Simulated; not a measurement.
**Single-point calculation of Mg32O32H (part 1 of 2)**

Mg32O32H (defect cell, 65 atoms in the cell), computed with DFT, HSE06, PAW, plane waves (unnamed code).

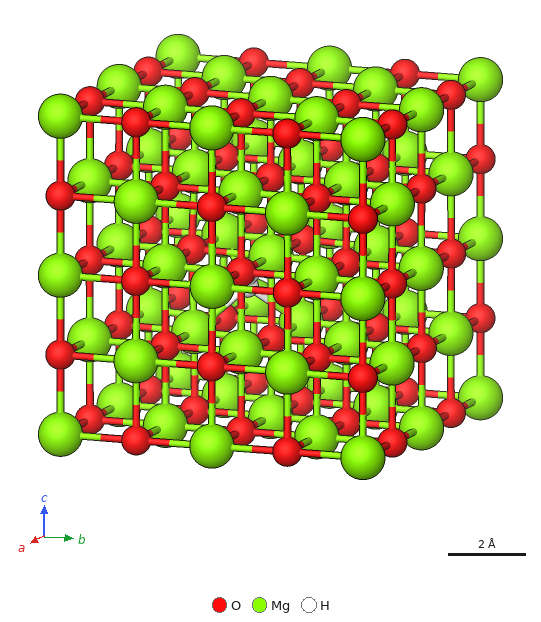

*The structure as given in the input (ball-and-stick view of the cell of the calculation, seen slightly off an axis). An atom can appear more than once, as a periodic image.*

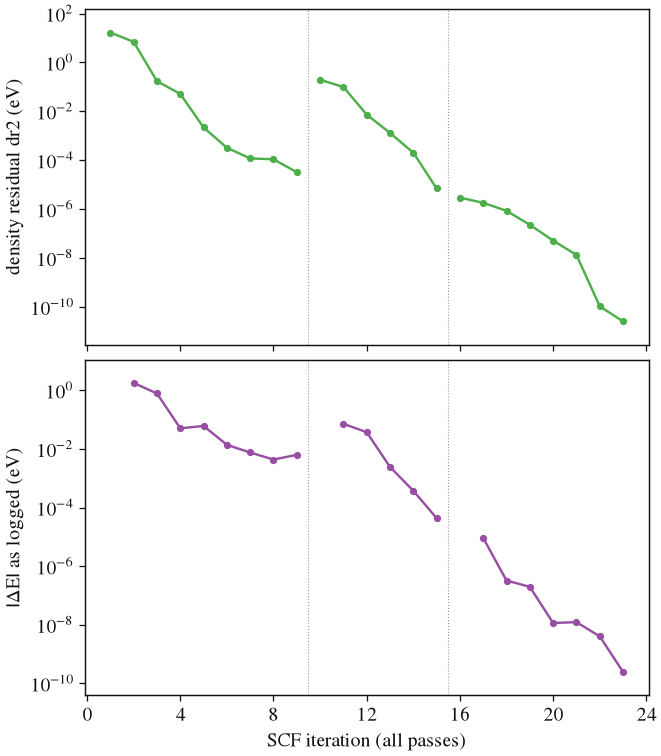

*Convergence of the self-consistent field: density residual dr2 and size of the energy change against the SCF iteration. The run starts with a semilocal functional; after that each stretch between dotted lines is one SCF of the hybrid functional between two exact rebuilds of the exchange operator by the outer loop. Early passes are stopped at a loose threshold.*

The passes take 9, 6 and 8 iterations.

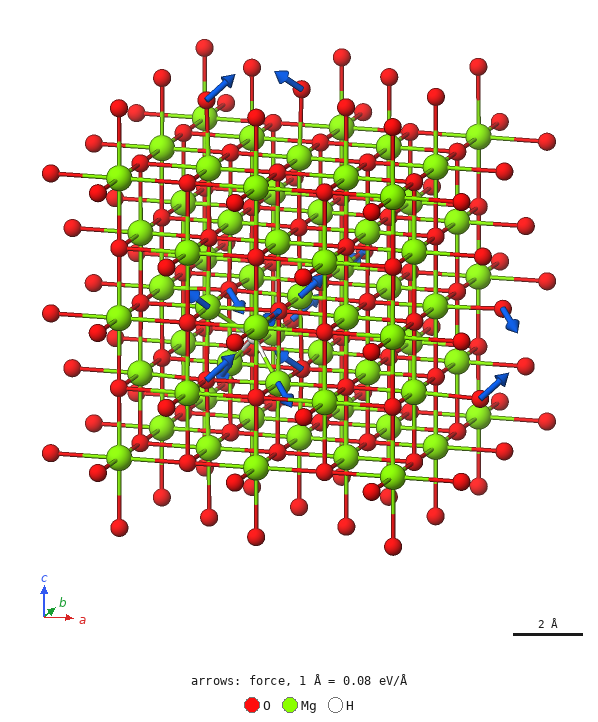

*Forces on the atoms as blue arrows (ball-and-stick view of the cell of the calculation, seen slightly off an axis; bonded neighbours outside the cell are drawn too); the smallest are left out.*

The largest act on O25 (0.10 eV/Å); O4, O14, O23 (0.09 eV/Å); Mg40, Mg51, Mg61 (0.08 eV/Å); Mg42 (0.08 eV/Å). Atoms are counted from 1 in the order of the input and aren't labelled in the picture. 

The input that produced these results follows, with the program's output.

Input:
```yaml
crystal:
  lattice:
    - [8.428808, 0.000000, 0.000000]
    - [0.000000, 8.428808, 0.000000]
    - [0.000000, 0.000000, 8.428808]
  atoms:
    - { symbol: O, position: [0.250154, 0.998615, 0.999459] }
    - { symbol: O, position: [0.250223, 0.999551, 0.500513] }
    - { symbol: O, position: [0.250213, 0.499660, 0.000417] }
    - { symbol: O, position: [0.242761, 0.507188, 0.507869], spin: 0.111 }
    - { symbol: O, position: [0.750296, 0.999625, 0.000489] }
    - { symbol: O, position: [0.751337, 0.998537, 0.500568] }
    - { symbol: O, position: [0.751331, 0.499696, 0.999385] }
    - { symbol: O, position: [0.750373, 0.499726, 0.500573] }
    - { symbol: O, position: [0.999315, 0.249476, 0.999403] }
    - { symbol: O, position: [0.000233, 0.249462, 0.500567] }
    - { symbol: O, position: [0.000368, 0.749571, 0.000505] }
    - { symbol: O, position: [0.999305, 0.750647, 0.500554] }
    - { symbol: O, position: [0.500398, 0.249463, 0.000392] }
    - { symbol: O, position: [0.507950, 0.242078, 0.507969], spin: 0.111 }
    - { symbol: O, position: [0.500436, 0.750594, 0.999468] }
    - { symbol: O, position: [0.500419, 0.749640, 0.500533] }
    - { symbol: O, position: [0.999290, 0.998599, 0.250339] }
    - { symbol: O, position: [0.000401, 0.999608, 0.750400] }
    - { symbol: O, position: [0.000248, 0.499654, 0.250332] }
    - { symbol: O, position: [0.999319, 0.499701, 0.751446] }
    - { symbol: O, position: [0.500425, 0.999556, 0.250342] }
    - { symbol: O, position: [0.500391, 0.998525, 0.751478] }
    - { symbol: O, position: [0.507847, 0.507039, 0.243007], spin: 0.111 }
    - { symbol: O, position: [0.500378, 0.499707, 0.750458] }
    - { symbol: O, position: [0.242718, 0.241993, 0.242871], spin: 0.111 }
    - { symbol: O, position: [0.250201, 0.249492, 0.750383] }
    - { symbol: O, position: [0.250203, 0.749626, 0.250323] }
    - { symbol: O, position: [0.250223, 0.750632, 0.751529] }
    - { symbol: O, position: [0.750357, 0.249495, 0.250338] }
    - { symbol: O, position: [0.751364, 0.249452, 0.751485] }
    - { symbol: O, position: [0.751391, 0.750635, 0.250342] }
    - { symbol: O, position: [0.750273, 0.749567, 0.750438] }
    - { symbol: Mg, position: [0.000149, 0.999365, 0.000381] }
    - { symbol: Mg, position: [0.999688, 0.998941, 0.500427] }
    - { symbol: Mg, position: [0.999729, 0.499723, 0.999854] }
    - { symbol: Mg, position: [0.998873, 0.500735, 0.501612] }
    - { symbol: Mg, position: [0.500375, 0.999076, 0.999810] }
    - { symbol: Mg, position: [0.501324, 0.998260, 0.501547] }
    - { symbol: Mg, position: [0.501331, 0.500599, 0.999115] }
    - { symbol: Mg, position: [0.503224, 0.502463, 0.503336], spin: 0.111 }
    - { symbol: Mg, position: [0.249269, 0.248660, 0.999030] }
    - { symbol: Mg, position: [0.247288, 0.246647, 0.503307], spin: 0.111 }
    - { symbol: Mg, position: [0.250430, 0.750191, 0.999820] }
    - { symbol: Mg, position: [0.249330, 0.751066, 0.501505] }
    - { symbol: Mg, position: [0.751044, 0.249688, 0.999871] }
    - { symbol: Mg, position: [0.751810, 0.248606, 0.501501] }
    - { symbol: Mg, position: [0.750377, 0.749764, 0.000323] }
    - { symbol: Mg, position: [0.750927, 0.750294, 0.500418] }
    - { symbol: Mg, position: [0.249407, 0.998141, 0.249400] }
    - { symbol: Mg, position: [0.250320, 0.999027, 0.751159] }
    - { symbol: Mg, position: [0.247426, 0.502458, 0.247813], spin: 0.111 }
    - { symbol: Mg, position: [0.249343, 0.500679, 0.751842] }
    - { symbol: Mg, position: [0.750916, 0.998998, 0.250513] }
    - { symbol: Mg, position: [0.750508, 0.999540, 0.750612] }
    - { symbol: Mg, position: [0.751742, 0.500595, 0.249502] }
    - { symbol: Mg, position: [0.750941, 0.499619, 0.751164] }
    - { symbol: Mg, position: [0.998874, 0.248657, 0.249462] }
    - { symbol: Mg, position: [0.999719, 0.249717, 0.751148] }
    - { symbol: Mg, position: [0.999697, 0.750270, 0.250501] }
    - { symbol: Mg, position: [0.000111, 0.749883, 0.750685] }
    - { symbol: Mg, position: [0.503155, 0.246773, 0.247589], spin: 0.111 }
    - { symbol: Mg, position: [0.501326, 0.248643, 0.751855] }
    - { symbol: Mg, position: [0.501312, 0.750978, 0.249489] }
    - { symbol: Mg, position: [0.500336, 0.750331, 0.751110] }
    - { symbol: H, position: [0.375352, 0.374408, 0.375754], spin: 0.111 }
  symmetry: { detect: false }
kpoints:
  mp_grid: { grid: [1, 1, 1], shift: [0.25, 0.25, 0.25] }
hamiltonian:
  xc: hse06
magnetization:
  spin_polarized: true
scf:
  occupations: { method: fermi_dirac, width: 0.01 }
output:
  forces: true
  eigenvalues: true
  populations: true
  eigenstates: { kpoints: [[0.25, 0.25, 0.25]], e_range: [-6.0, 6.0], localisation: true }
  write_density: true
  write_potential: true
  elf: true
  volumetric_format: npy
```

Run as:
```bash
dft run in.yaml --threads 4 --pin off --max-ram 58900MiB --runs-dir r --events-out ev --progress --plain --backend cuda --devices 0, --max-vram 37GiB
```

The program's output:
```
Pseudopotentials: kind: paw
Functional definition: HSE06
  parameter a = 0.25
  parameter omega = 0.11/bohr
  exchange = pbe_x - a*pbe_x_sr(omega) + a*exact_x_sr(omega)
  correlation = pbe_c
Crystal: 65 atoms, lattice volume = 598.823 Å³
Basis set: ecut = 420 eV, 11753 PW (Γ), exchange–correlation on 120×120×120 points (8 copies of the dense FFT grid, shifted against one another)
Bands: 322, of which v1, the nominal top of the filled ones, is band 257 counted from 1 (256 counted from 0)
Symmetry: 1 space group operations
k-points: 1
Non-local potential: O, projectors of the file, l = 0: 2, l = 1: 2, l = 2: 1
Non-local potential: Mg, projectors of the file, l = 0: 3, l = 1: 2, l = 2: 1
Non-local potential: H, projectors of the file, l = 0: 2, l = 1: 1
PAW form: soft (Blöchl's): semilocal exchange-correlation on the pseudo side does not see the compensation charge
PAW frozen core: O, regenerated for the run's functional, and the local potential with it (the file was generated under x = pbe(κ = 0.804, μ = 0.2195149727645171), c = pbe(β = 0.06672455060314922))
PAW frozen core: Mg, regenerated for the run's functional, and the local potential with it (the file was generated under x = pbe(κ = 0.804, μ = 0.2195149727645171), c = pbe(β = 0.06672455060314922))
PAW one-centre angular grid: O, 110 points (default); XC on 96 Gauss nodes
PAW one-centre angular grid: Mg, 110 points (default); XC on 96 Gauss nodes
PAW one-centre angular grid: H, 110 points (default); XC on 64 Gauss nodes
Initial density: superposition of atomic densities (chi_scale 0.1, normalization cell, long waves kept (reshape's long-wave potential 0.02 eV rms))
Starting moments: Σ|m| = 0.999 μB on 9 of 65 sites
Initial wavefunctions: pseudopotential atomic-orbital guess
Functional: x = pbe(κ = 0.804, μ = 0.2195149727645171), c = pbe(β = 0.06672455060314922), warm-up for x = pbe(κ = 0.804, μ = 0.2195149727645171) + 0.25 (exact − pbe) at short range (hse, ω = 0.20786987370883472 Å⁻¹), c = pbe(β = 0.06672455060314922); HSE06 as pw.x's `hse` composes it (authors' and Libxc's form: `xc: wpbeh`)
iter 1 solved again at ethr=3.34e-3 eV; its pass at ethr=1.00e-1 eV (dr2=1.72e1 eV) is discarded
SCF iter   1: F=—  HF=-79825.061753 eV  |F-HF|=—  |Δ(HF+E_count)|=         —  Δρ=3.73e-2 (↑3.57e-2 ↓3.73e-2)  dr2=1.67e1  dr2_m=2.82e-1  M=1.000 μB ∫|m|=1.048 μB  β_m=0.30  ethr=3.34e-3  ⟨swp⟩=10.0  Hψ=3633  notcnv=0
preconditioner: auto → none  [insulator: Δε(μ)=0.253 eV  Ē_g=15.710 eV  σ=0.010 eV  W_gap=1.00  n_scr=178 (ndim 8)  ℏωp=24.3 eV  f_vac=0.000  D(μ)=0.00/eV (n_scr^D=0)]
SCF iter   2: F=—  HF=-79823.272477 eV  |F-HF|=—  |Δ(HF+E_count)|=    1.79e0  Δρ=2.42e-2 (↑2.32e-2 ↓2.42e-2)  dr2=6.93e0  dr2_m=1.61e-1  M=1.000 μB ∫|m|=1.057 μB  β_m=0.30  ethr=3.25e-3  ⟨swp⟩=3.0  Hψ=1291  notcnv=0
iter 3 solved again at ethr=3.38e-5 eV; its pass at ethr=1.35e-3 eV (dr2=1.73e-1 eV) is discarded
SCF iter   3: F=—  HF=-79824.054715 eV  |F-HF|=—  |Δ(HF+E_count)|=   7.82e-1  Δρ=5.93e-3 (↑5.74e-3 ↓5.93e-3)  dr2=1.70e-1  dr2_m=8.98e-2  M=1.000 μB ∫|m|=1.064 μB  β_m=0.30  ethr=3.38e-5  ⟨swp⟩=17.0  Hψ=3439  notcnv=0  defer=2
SCF iter   4: F=—  HF=-79824.105352 eV  |F-HF|=—  |Δ(HF+E_count)|=   5.06e-2  Δρ=3.86e-3 (↑3.81e-3 ↓3.86e-3)  dr2=5.15e-2  dr2_m=4.88e-2  M=1.000 μB ∫|m|=1.072 μB  β_m=0.30  ethr=3.31e-5  ⟨swp⟩=4.0  Hψ=1652  notcnv=0
SCF iter   5: F=—  HF=-79824.166314 eV  |F-HF|=—  |Δ(HF+E_count)|=   6.10e-2  Δρ=2.28e-3 (↑2.28e-3 ↓2.21e-3)  dr2=2.18e-3  dr2_m=2.69e-2  M=1.000 μB ∫|m|=1.078 μB  β_m=0.30  ethr=1.00e-5  ⟨swp⟩=5.0  Hψ=1837  notcnv=0
SCF iter   6: F=—  HF=-79824.180118 eV  |F-HF|=—  |Δ(HF+E_count)|=   1.38e-2  Δρ=1.67e-3 (↑1.65e-3 ↓1.67e-3)  dr2=3.24e-4  dr2_m=1.50e-2  M=1.000 μB ∫|m|=1.083 μB  β_m=0.30  ethr=4.25e-7  ⟨swp⟩=6.5  Hψ=1954  notcnv=0  defer=5
SCF iter   7: F=—  HF=-79824.187686 eV  |F-HF|=—  |Δ(HF+E_count)|=   7.57e-3  Δρ=1.27e-3 (↑1.22e-3 ↓1.27e-3)  dr2=1.18e-4  dr2_m=8.42e-3  M=1.000 μB ∫|m|=1.087 μB  β_m=0.30  ethr=6.32e-8  ⟨swp⟩=6.5  Hψ=1445  notcnv=0  defer=2
Mixer restart at iter 7: flushing history
spin-set hold released at iteration 7 (site moments contracting): the magnetisation degrees of freedom join the quasi-Newton model from the next iteration; the mixer history was flushed
SCF iter   8: F=—  HF=-79824.192028 eV  |F-HF|=—  |Δ(HF+E_count)|=   4.34e-3  Δρ=9.56e-4 (↑9.09e-4 ↓9.56e-4)  dr2=1.09e-4  dr2_m=4.73e-3  M=1.000 μB ∫|m|=1.090 μB  β_m=0.65  ethr=2.31e-8  ⟨swp⟩=5.0  Hψ=1629  notcnv=0  defer=1
SCF iter   9: F=-79824.198347 eV  HF=-79824.198333 eV  |F-HF|=1.41e-5  |Δ(HF+E_count)|=   6.31e-3  Δρ=9.06e-5 (↑9.06e-5 ↓8.01e-5)  dr2=3.23e-5  dr2_m=2.97e-5  M=1.000 μB ∫|m|=1.099 μB  ethr=2.13e-8  ⟨swp⟩=7.0  Hψ=2015  notcnv=0  defer=2
SCF 1 stopped early in 9 iterations: F = -79824.198347 eV  dr2 = 3.23e-5
  greatest PAW one-centre occupation: 1.000 electrons in one spin orbital (limit 2), on the Mg atom at site 35 (counted from 0), in its partial waves of l = 0
Initial density: handed on by an earlier stage of this run
Starting moments: Σ|m| = 0.999 μB on 9 of 65 sites; this step starts from the density that it was given
Initial wavefunctions: those handed on with the density
Functional: x = pbe(κ = 0.804, μ = 0.2195149727645171) + 0.25 (exact − pbe) at short range (hse, ω = 0.20786987370883472 Å⁻¹), c = pbe(β = 0.06672455060314922); HSE06 as pw.x's `hse` composes it (authors' and Libxc's form: `xc: wpbeh`)
Exchange kernel: α = 0.2500, screened, ω = 0.2079 Å⁻¹, Wigner–Seitz truncation, v(0) = 811.1727 eV·Å³, q-mesh 1×1×1, nearest image of the exchange supercell L = 8.43 Å, pair-density grid 45×45×45, without the augmentation charges, whose exchange is taken in its separable form (sized by the pseudopotential files, 60×60×60 at the most)
Frozen-core exchange: fock
SCF iter   1: F=—  HF=-79830.955655 eV  |F-HF|=—  |Δ(HF+E_count)|=         —  Δρ=4.07e-3 (↑3.91e-3 ↓4.07e-3)  dr2=1.96e-1  dr2_m=2.33e-3  M=1.000 μB ∫|m|=1.140 μB  β_m=0.30  ethr=6.29e-8  ⟨swp⟩=7.5  Hψ=3381  notcnv=0
preconditioner: auto → none  [insulator: Δε(μ)=2.848 eV  Ē_g=18.329 eV  σ=0.010 eV  W_gap=1.00  n_scr=178 (ndim 8)  ℏωp=24.3 eV  f_vac=0.000  D(μ)=0.00/eV (n_scr^D=0)]
SCF iter   2: F=—  HF=-79831.027880 eV  |F-HF|=—  |Δ(HF+E_count)|=   7.22e-2  Δρ=3.12e-3 (↑2.98e-3 ↓3.12e-3)  dr2=9.87e-2  dr2_m=1.97e-3  M=1.000 μB ∫|m|=1.141 μB  β_m=0.54  ethr=6.29e-8  ⟨swp⟩=5.0  Hψ=2595  notcnv=0
SCF iter   3: F=—  HF=-79830.990630 eV  |F-HF|=—  |Δ(HF+E_count)|=   3.73e-2  Δρ=7.58e-4 (↑7.58e-4 ↓7.38e-4)  dr2=7.35e-3  dr2_m=1.51e-4  M=1.000 μB ∫|m|=1.147 μB  β_m=0.57  ethr=6.29e-8  ⟨swp⟩=6.0  Hψ=2591  notcnv=0
SCF iter   4: F=—  HF=-79830.988197 eV  |F-HF|=—  |Δ(HF+E_count)|=   2.43e-3  Δρ=2.41e-4 (↑2.41e-4 ↓2.28e-4)  dr2=1.30e-3  dr2_m=5.10e-5  M=1.000 μB ∫|m|=1.147 μB  β_m=0.53  ethr=6.29e-8  ⟨swp⟩=5.0  Hψ=2216  notcnv=0
SCF iter   5: F=—  HF=-79830.987822 eV  |F-HF|=—  |Δ(HF+E_count)|=   3.75e-4  Δρ=1.02e-4 (↑1.02e-4 ↓9.66e-5)  dr2=2.03e-4  dr2_m=1.36e-5  M=1.000 μB ∫|m|=1.148 μB  β_m=0.64  ethr=6.29e-8  ⟨swp⟩=6.0  Hψ=1401  notcnv=0
SCF iter   6: F=-79830.987774 eV  HF=-79830.987778 eV  |F-HF|=3.90e-6  |Δ(HF+E_count)|=   4.34e-5  Δρ=2.89e-5 (↑2.89e-5 ↓2.85e-5)  dr2=6.99e-6  dr2_m=1.78e-6  M=1.000 μB ∫|m|=1.148 μB  ethr=3.90e-8  ⟨swp⟩=6.0  Hψ=1413  notcnv=0
SCF 2 stopped early in 6 iterations: F = -79830.987774 eV  dr2 = 6.99e-6
  Residual-converged pass: ⟨swp⟩=4.0  Hψ=1775  notcnv=0  max |occ|·‖R‖ = 5.7e-6 eV (tolerance 6.7e-6 eV)  dr2=7.01e-6  dr2_m=1.79e-6  dr2_onsite=1.22e-6  max |Δocc| = 0.0e0
hybrid outer 1: dexx = +1.208e-1 eV, tail = 5.78e-4 eV
```

The HSE06 single point behind this (65 atoms in its input) took 24 s of wall time on one NVIDIA H100 GPU, with 4 threads of AMD EPYC 7R13. The host was shared, and the unnamed code was a development build.
